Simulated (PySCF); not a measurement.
## Geometry relaxation, with input and output: C2H8Si

- system: C2H8Si, SMILES C[SiH2]C
- method: PBE0-D3(BJ)/def2-SVPD geometry optimisation, gas phase (PySCF 2.14.0)

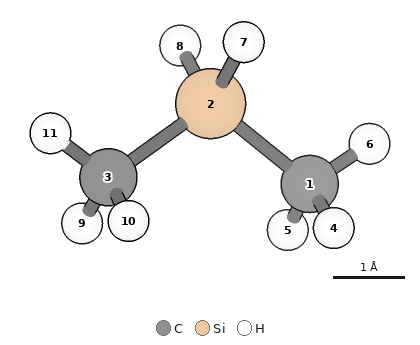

*The structure as given in the input (ball-and-stick view, seen at a tilt; atoms are numbered from 1 in the order of the input).*

Bond lengths as drawn: C–H 1.09 Å, C–Si 1.90 Å and H–Si 1.47 Å.

### Input file
```
{"job": {"xc": "PBE0", "basis": "def2-SVPD", "d3": "d3bj", "grid": 2, "kind": "geom"}, "charge": 0, "multiplicity": 1}
C     -1.529119    -0.382450     0.157983
Si    -0.035258     0.758863    -0.109269
C      1.559933    -0.270558    -0.063909
H     -1.585144    -1.148365    -0.610668
H     -1.478337    -0.886313     1.119332
H     -2.459223     0.177275     0.130455
H     -0.154284     1.428213    -1.412278
H      0.002238     1.775641     0.951184
H      1.678785    -0.776466     0.890414
H      1.565686    -1.031148    -0.840015
H      2.434725     0.355308    -0.213230
```

The first line tells a small driver script what to run in PySCF; the rest is the geometry in Å.

Machine: 1 CPU thread, shared host.

Launched with:
```bash
OMP_NUM_THREADS=1 python <driver script> task.json out
```

### Log
```
step   0  E = -370.16423525  max force = 0.022554
step   1  E = -370.16579055  max force = 0.002671
step   2  E = -370.16584214  max force = 0.001035
step   3  E = -370.16584605  max force = 0.000161
optimisation converged
```

### Trajectory as extended XYZ (Å, eV, eV/Å), 4 frames, from step=0 to step=3
```
11
Properties=species:S:1:pos:R:3:forces:R:3 step=0 energy=-10072.68190
C    -1.5291   -0.3825    0.1580    0.4742   0.4871  -0.1058
Si   -0.0353    0.7589   -0.1093    0.0508  -1.1598   0.1667
C     1.5599   -0.2706   -0.0639   -0.5158   0.4531  -0.0312
H    -1.5851   -1.1484   -0.6107    0.0310  -0.3127  -0.3688
H    -1.4783   -0.8863    1.1193    0.0843  -0.1879   0.4365
H    -2.4592    0.1773    0.1305   -0.4246   0.2701  -0.0137
H    -0.1543    1.4282   -1.4123   -0.0379   0.2688  -0.4238
H     0.0022    1.7756    0.9512    0.0146   0.3814   0.3305
H     1.6788   -0.7765    0.8904   -0.0083  -0.1924   0.4417
H     1.5657   -1.0312   -0.8400   -0.0648  -0.3081  -0.3623
H     2.4347    0.3553   -0.2132    0.3965   0.3005  -0.0697
11
Properties=species:S:1:pos:R:3:forces:R:3 step=1 energy=-10072.72422
C    -1.5366   -0.3870    0.1581    0.0145  -0.0987   0.0143
Si   -0.0298    0.7095   -0.1027    0.0006   0.1374  -0.0194
C     1.5792   -0.2654   -0.0638   -0.0076  -0.1059   0.0147
H    -1.6001   -1.1626   -0.6215    0.0081   0.0219   0.0180
H    -1.4901   -0.8975    1.1330    0.0059   0.0155  -0.0249
H    -2.4716    0.1922    0.1291    0.0427   0.0289  -0.0063
H    -0.1509    1.4159   -1.4203    0.0015  -0.0294   0.0197
H     0.0060    1.7677    0.9597   -0.0031  -0.0333  -0.0107
H     1.7078   -0.7763    0.9035   -0.0096   0.0145  -0.0230
H     1.5936   -1.0351   -0.8515   -0.0063   0.0206   0.0191
H     2.4541    0.3842   -0.2164   -0.0467   0.0285  -0.0013
11
Properties=species:S:1:pos:R:3:forces:R:3 step=2 energy=-10072.72562
C    -1.5290   -0.3888    0.1580   -0.0092  -0.0422   0.0066
Si   -0.0298    0.7146   -0.1034   -0.0003   0.0532  -0.0075
C     1.5720   -0.2682   -0.0630    0.0112  -0.0438   0.0055
H    -1.5908   -1.1631   -0.6218    0.0024   0.0083   0.0002
H    -1.4805   -0.8981    1.1325    0.0028   0.0076  -0.0028
H    -2.4615    0.1933    0.1285   -0.0001   0.0077  -0.0006
H    -0.1511    1.4172   -1.4210    0.0005  -0.0085  -0.0012
H     0.0053    1.7693    0.9600   -0.0003  -0.0076   0.0032
H     1.6987   -0.7781    0.9042   -0.0031   0.0079  -0.0025
H     1.5845   -1.0369   -0.8507   -0.0031   0.0085   0.0005
H     2.4438    0.3844   -0.2159   -0.0008   0.0089  -0.0013
11
Properties=species:S:1:pos:R:3:forces:R:3 step=3 energy=-10072.72573
C    -1.5278   -0.3896    0.1581   -0.0046  -0.0056   0.0008
Si   -0.0299    0.7168   -0.1038   -0.0004   0.0083  -0.0011
C     1.5708   -0.2692   -0.0628    0.0048  -0.0062   0.0009
H    -1.5885   -1.1631   -0.6222    0.0010   0.0022  -0.0021
H    -1.4778   -0.8981    1.1326    0.0018   0.0024   0.0013
H    -2.4603    0.1928    0.1289   -0.0019  -0.0008   0.0008
H    -0.1511    1.4177   -1.4220    0.0003  -0.0028  -0.0019
H     0.0052    1.7701    0.9606    0.0002  -0.0019   0.0022
H     1.6964   -0.7783    0.9046   -0.0012   0.0028   0.0012
H     1.5821   -1.0372   -0.8508   -0.0017   0.0023  -0.0020
H     2.4425    0.3837   -0.2158    0.0019  -0.0006  -0.0001
```

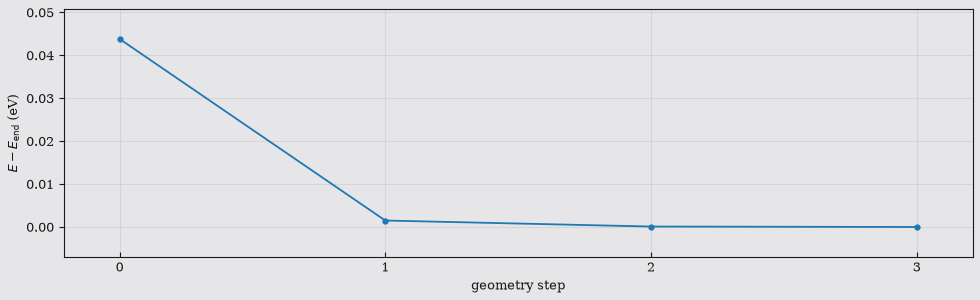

*Progress of the relaxation, step by step (steps are counted from 0).*

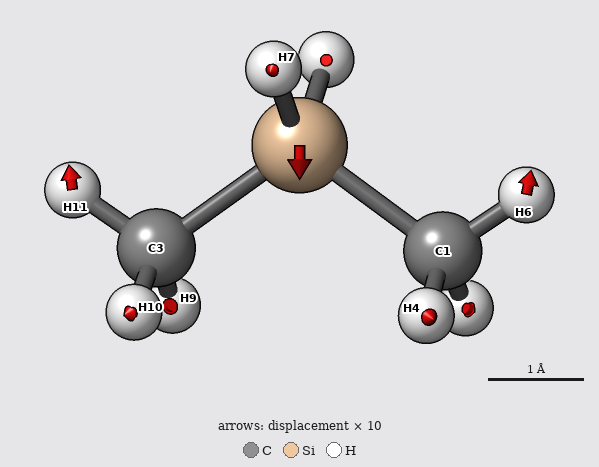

*The starting structure with the displacements as red arrows, magnified 10 times (ball-and-stick view, seen at a tilt). The two geometries are laid on each other by the best rigid fit.*

The energy falls by 0.044 eV in 3 geometry steps. The largest force component goes from 1.2 to 0.0083 eV/Å. Si2 moves most after the best rigid fit: 0.037 Å. Largest moves by element: Si 0.037 Å, H 0.028 Å, C 0.005 Å. Distances before and after: Si2–H7 1.470 → 1.498 Å, C1–Si2 1.899 → 1.881 Å, C1–H4 1.087 → 1.100 Å. Among the angles that change: C1–Si2–C3 109.4° → 111.5°. (Atoms are counted from 1 in the order of the input.)

### Key numbers

| quantity | value |
| --- | --- |
| outcome | converged |
| total energy | −370.165846 hartree |
| dipole moment | 0.78 D |
| point group | C2v |
| wall time | 17 s |
| peak memory | 0.56 GiB |

Hardware: one thread of Arm Neoverse V2. The machine was shared with other jobs.
